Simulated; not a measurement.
Single-point calculation, with input and output: Lu

System: Lu (P6/mmm, 3 atoms in the cell).
Method: DFT, PBE, all-electron PAW with datasets made for the crystal, scalar-relativistic, no spin polarisation.

It belongs to a series of runs on one base structure; here: volume scaled by 1, crystal datasets. Figures and captions count atoms from 1; the log counts them from 0 in places.

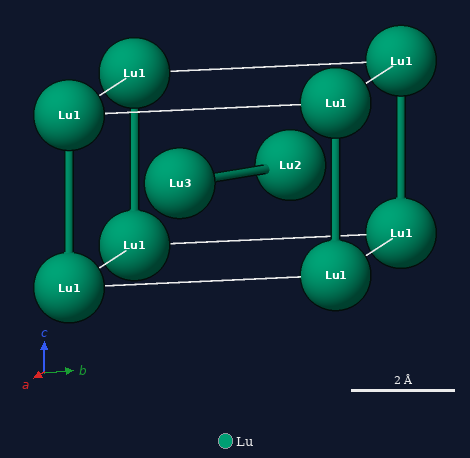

Figure 1. The structure (ball-and-stick view of the cell of the calculation, seen slightly off an axis; atoms are numbered from 1 in the order of the input).

## Input file
```yaml
crystal:
  lattice:
    - [5.433443041, 0.0, 0.0]
    - [-2.7167215205, 4.7054997035, 0.0]
    - [0.0, 0.0, 3.4115116824]
  atoms:
    - { symbol: Lu, position: [0.0, 0.0, 0.0] }
    - { symbol: Lu, position: [0.3333333333, 0.6666666667, 0.5] }
    - { symbol: Lu, position: [0.6666666667, 0.3333333333, 0.5] }
kpoints:
  mp_grid: { grid: [7, 7, 10] }
scf:
  occupations: { method: fermi_dirac, width: 0.1 }
hamiltonian:
  xc: pbe
  pseudopotentials: { kind: all_electron, datasets: crystal }
output:
  forces: true
  stress: true
  eigenvalues: true
```

Launched with:
```bash
dft run input.yaml --threads 1 --pin off --max-ram 3072MiB --backend cpu --events-out ev --progress --plain --runs-dir out
```

## What the program printed
```
hamiltonian.pseudopotentials.datasets: crystal makes datasets for this crystal and solves the spheres of its atoms anew in each pass: cutoff 340.0 eV, the density's 1360.0 eV; recipe 7f10f69a088b.33, for an error of 0.50 meV an atom under PBE, 1.5 meV for the cell; an energy difference from a run of another recipe may be off by several times the error for the cell, under r2SCAN by more, where some 0.1 meV an atom stays at smaller errors; Lu in spheres of 1.376 Å, 25 of its electrons in bands
band count auto-derived: 52 (N_el = 75.0; filled up to band 38; 45 by the electrons, moments and atoms)
Engine: dft, x86_64-unknown-linux-gnu
Pseudopotentials: kind: all_electron
Pseudopotential: Lu, paw, valence charge 25, recommended cutoff 340 eV (normal), crystal/all_electron/pbe/scalar/gaussian/Lu, Koelling and Harmon's equation, gaussian nucleus
Functional definition: PBE
  parameter kappa = 0.804
  parameter beta = 0.06672455060314922
  exchange = pbe_x(kappa = kappa, mu = beta*pi^2/3)
  correlation = pbe_c(beta = beta)
Crystal: 3 atoms, lattice volume = 87.222 Å³
Basis set: ecut = 340 eV, 1229 PW (Γ), exchange–correlation on 72×72×48 points (8 copies of the dense FFT grid, shifted against one another)
Bands: 52, of which v1, the nominal top of the filled ones, is band 38 counted from 1 (37 counted from 0)
Symmetry: 24 space group operations
Space group: P6/mmm (ITA 191), of the structure as read, at distance tolerance 4.4e-5 Å
k-points: 48 of 490
Non-local potential: Lu, projectors of the file, l = 0: 2, l = 1: 2, l = 2: 1, l = 3: 2
PAW form: soft (Blöchl's): semilocal exchange-correlation on the pseudo side does not see the compensation charge
PAW one-centre angular grid: Lu, 590 points (default); XC on its mesh's 1827 points in the sphere
Initial density: superposition of atomic densities (neutral atoms: chi_scale 0, normalization atom)
Initial wavefunctions: pseudopotential atomic-orbital guess
Functional: x = pbe(κ = 0.804, μ = 0.2195149727645171), c = pbe(β = 0.06672455060314922)
iter 1 solved again at ethr=8.34e-4 eV; its pass at ethr=1.00e-1 eV (dr2=6.26e-1 eV) is discarded
SCF iter   1: F=—  HF=-1188729.146246 eV  |F-HF|=—  |Δ(HF+E_count)|=         —  Δρ=2.19e-2  dr2=6.07e-1  ethr=8.34e-4  ⟨swp⟩=3.2  Hψ=12055  notcnv=0
preconditioner: auto → Kerker (q_TF=auto, 2.661 Å⁻¹)  [metal: Δε(μ)=0.014 eV  Ē_g=13.829 eV  σ=0.100 eV  W_gap=0.03  n_scr=26 (ndim 8)  ℏωp=33.0 eV  f_vac=0.000  D(μ)=5.03/eV (n_scr^D=44)]
SCF iter   2: F=—  HF=-1188729.044493 eV  |F-HF|=—  |Δ(HF+E_count)|=   1.02e-1  Δρ=1.41e-2  dr2=2.64e-1  ethr=8.09e-4  ⟨swp⟩=2.0  Hψ=4956  notcnv=0
SCF iter   3: F=—  HF=-1188729.015940 eV  |F-HF|=—  |Δ(HF+E_count)|=   2.86e-2  Δρ=6.36e-3  dr2=5.60e-2  ethr=3.52e-4  ⟨swp⟩=3.1  Hψ=5988  notcnv=0  defer=1
SCF iter   4: F=—  HF=-1188728.971757 eV  |F-HF|=—  |Δ(HF+E_count)|=   4.42e-2  Δρ=3.26e-3  dr2=8.60e-3  ethr=7.46e-5  ⟨swp⟩=3.0  Hψ=6150  notcnv=0
iter 5 solved again at ethr=6.30e-7 eV; its pass at ethr=1.15e-5 eV (dr2=4.72e-4 eV) is discarded
SCF iter   5: F=—  HF=-1188728.981403 eV  |F-HF|=—  |Δ(HF+E_count)|=   9.65e-3  Δρ=7.89e-4  dr2=4.69e-4  ethr=6.30e-7  ⟨swp⟩=2.0  Hψ=10130  notcnv=0
SCF iter   6: F=—  HF=-1188728.981190 eV  |F-HF|=—  |Δ(HF+E_count)|=   2.14e-4  Δρ=3.05e-4  dr2=8.70e-5  ethr=6.25e-7  ⟨swp⟩=3.0  Hψ=4845  notcnv=0
SCF iter   7: F=—  HF=-1188728.981195 eV  |F-HF|=—  |Δ(HF+E_count)|=   5.13e-6  Δρ=2.66e-4  dr2=7.37e-5  ethr=1.16e-7  ⟨swp⟩=3.0  Hψ=5696  notcnv=0
SCF iter   8: F=—  HF=-1188728.981194 eV  |F-HF|=—  |Δ(HF+E_count)|=   8.05e-7  Δρ=1.90e-4  dr2=3.10e-5  ethr=9.82e-8  ⟨swp⟩=3.0  Hψ=6268  notcnv=0
SCF iter   9: F=—  HF=-1188728.981122 eV  |F-HF|=—  |Δ(HF+E_count)|=   7.18e-5  Δρ=6.52e-5  dr2=3.30e-6  ethr=4.14e-8  ⟨swp⟩=3.0  Hψ=5881  notcnv=0
SCF iter  10: F=—  HF=-1188728.980915 eV  |F-HF|=—  |Δ(HF+E_count)|=   2.07e-4  Δρ=1.51e-5  dr2=1.95e-7  ethr=4.40e-9  ⟨swp⟩=3.0  Hψ=6003  notcnv=0
SCF iter  11: F=-1188728.980915 eV  HF=-1188728.980915 eV  |F-HF|=9.08e-9  |Δ(HF+E_count)|=   2.10e-7  Δρ=2.61e-6  dr2=6.56e-9  ethr=2.60e-10  ⟨swp⟩=3.0  Hψ=5825  notcnv=0
SCF 1 converged in 11 iterations: F = -1188728.980916 eV  dr2 = 6.56e-9
  Residual-converged pass: ⟨swp⟩=2.4  Hψ=3257  notcnv=0  max |occ|·‖R‖ = 6.5e-6 eV (tolerance 6.5e-6 eV)  dr2=6.51e-9  dr2_onsite=1.33e-8  max |Δocc| = 1.6e-9
  greatest PAW one-centre occupation: 0.998 electrons in one spin orbital (limit 2), on the Lu atom at site 0 (counted from 0), in its partial waves of l = 0
```

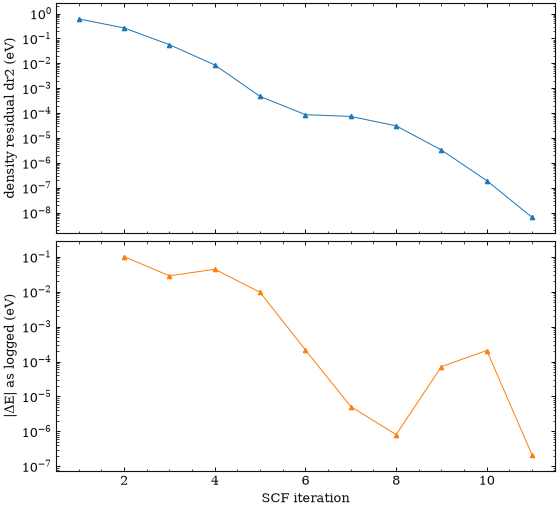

Figure 2. Convergence of the self-consistent field: density residual dr2 and size of the energy change against the SCF iteration. The residual falls at every step.

```
SCF converged after 11 iterations
Free energy (F): -1188728.980916 eV
Harris-Foulkes:  -1188728.980916 eV  (|F-HF|=9.08e-9)
Internal energy: -1188728.813055 eV  (E = F + TS)
E sigma→0 (E₀):  -1188728.896986 eV
Entropy (-TS):   -0.167861 eV (-55.954 meV/atom)
Past the cutoff: the bands carry plane waves up to 1.75 times it, of which those up to 1.5 times it add -0.001103 eV an atom, each by itself; the spheres take 0.000448 eV an atom off the energy for waves past 1.75 times it
By the cutoff:   a pressure is off by up to 0.007 GPa (1.2 times the spheres' own share and the shells' term, over an atom's volume, and 0.004 GPa: a bound that held against runs at twice the plane waves)
Past the cutoffs: a stress includes 0.0044 GPa for waves and charges beyond them, in addition to the slope of what the spheres take
In the spheres:  the bands' charges fall short by 1.8e-6 e at most (sound up to 1e-3)
Fermi energy:    14.966261 eV
--- Per-component energies (eV) ---
  E_band       = 82.317881
  E_kinetic    = 641.799145
  E_local      = -13192.727413  (includes V_loc(G=0)·N_el)
  E_nonlocal   = -4769.095607
  E_hartree    = 6491.945960
  E_xc         = -235.028616
  E_vxc        = -305.451326  (∫ρ·V_xc dr)
  E_paw        = -1209518.639798  (= ΣΔE_a)
  E_vpaw       = -39783.403489  (= ΣTr[D̂ρ^β])
  E_ewald      = -12654.372919
  E_smearing   = -0.167861  (= −TS)
  E_closure    = 44507.306194  (closes the sum)
  Σ components = -1188728.980916   (vs F -1188728.980916, Δ=0.00e0)
  The terms above E_closure are by the made datasets' own strengths, without shells solved beside the bands.
--- Forces (eV/Å), atoms counted from 1 ---
  atom   1  Lu     0.00000000    -0.00000000     0.00000000
  atom   2  Lu    -0.00000000     0.00000000     0.00000000
  atom   3  Lu     0.00000000    -0.00000000    -0.00000000
  max |Σ_I F_I| component: 4.20e-30 eV/Å
--- Stress (GPa, compression-positive) ---
       -0.005836      -0.000000       0.000000
        0.000000      -0.005836       0.000000
        0.000000       0.000000       0.018458
  P = ⅓ Tr σ = 0.0023 GPa (0.023 kbar)
--- Band table (eV; the first three rows and the last of 48) ---
  k-point 0: bands = ["-41.2257", "-41.1724", "-41.0936", "-12.1233", "-12.1233", "-11.8789", "-11.8789", "-11.7905", "-11.6798", "-11.6059", "-11.6059", "-11.5698", "9.0039", "9.9421", "9.9513", "9.9818", "9.9818", "10.0166", "10.0183", "10.0183", "10.0261", "10.0261", "10.0394", "10.0394", "10.0498", "10.0645", "10.0697", "10.1313", "10.1339", "10.1339", "10.1367", "10.1532", "10.1532", "10.1817", "13.8666", "14.9596", "14.9596", "15.0117", "15.0117", "15.1674", "17.0840", "17.9408", "17.9408", "18.4103", "18.4103", "18.5247", "18.5247"]
  k-point 1: bands = ["-41.2245", "-41.1713", "-41.0926", "-12.1199", "-12.1199", "-11.8702", "-11.8702", "-11.8183", "-11.7065", "-11.6094", "-11.6094", "-11.6001", "9.1893", "9.9433", "9.9522", "9.9852", "9.9852", "10.0109", "10.0211", "10.0211", "10.0247", "10.0247", "10.0385", "10.0385", "10.0508", "10.0628", "10.0645", "10.1312", "10.1364", "10.1375", "10.1375", "10.1518", "10.1518", "10.1748", "14.0550", "14.9030", "14.9030", "14.9060", "14.9060", "15.4748", "17.2634", "17.7204", "17.7204", "18.3474", "18.3474", "18.7220", "18.7220"]
  k-point 2: bands = ["-41.2213", "-41.1686", "-41.0901", "-12.1110", "-12.1110", "-11.8903", "-11.8459", "-11.8459", "-11.7756", "-11.6786", "-11.6199", "-11.6199", "9.7179", "9.9491", "9.9544", "9.9945", "9.9945", "9.9974", "10.0210", "10.0210", "10.0265", "10.0265", "10.0381", "10.0381", "10.0462", "10.0541", "10.0646", "10.1309", "10.1356", "10.1471", "10.1471", "10.1483", "10.1483", "10.1588", "14.4595", "14.6252", "14.6252", "14.7513", "14.7513", "16.3724", "17.5061", "17.5061", "17.7810", "17.9204", "17.9204", "19.2315", "19.2315"]
  k-point 47: bands = ["-41.1918", "-41.1823", "-41.0834", "-12.1835", "-12.0579", "-12.0221", "-11.9299", "-11.8684", "-11.7998", "-11.7341", "-11.7203", "-11.6233", "9.9783", "9.9805", "9.9828", "9.9879", "9.9911", "10.0030", "10.0106", "10.0208", "10.0237", "10.0290", "10.0432", "10.0471", "10.0505", "10.0655", "10.1247", "10.1331", "10.1355", "10.1386", "10.1393", "10.1717", "10.1721", "12.9284", "13.3918", "14.2542", "14.3941", "14.5460", "14.7162", "16.1161", "16.8975", "16.9869", "17.1825", "17.4665", "18.9260", "19.8534", "21.3919"]
```

## Key numbers

| quantity | value |
| --- | --- |
| outcome | converged |
| space group (tolerance 0.01 Å) | P6/mmm (191) |
| electrons in bands (core shells apart) | 75 |
| free energy | −1188728.9809 eV |
| Fermi energy | 14.966 eV |
| pressure | 0.00 GPa |
| largest force (length of the vector) | under 0.001 eV/Å |
| hardware | 1 thread of Intel Xeon @ 2.50GHz (Skylake/Cascade Lake), 12 GiB of memory available, shared host |
| wall time | 42 s |
| peak memory | 0.87 GiB |
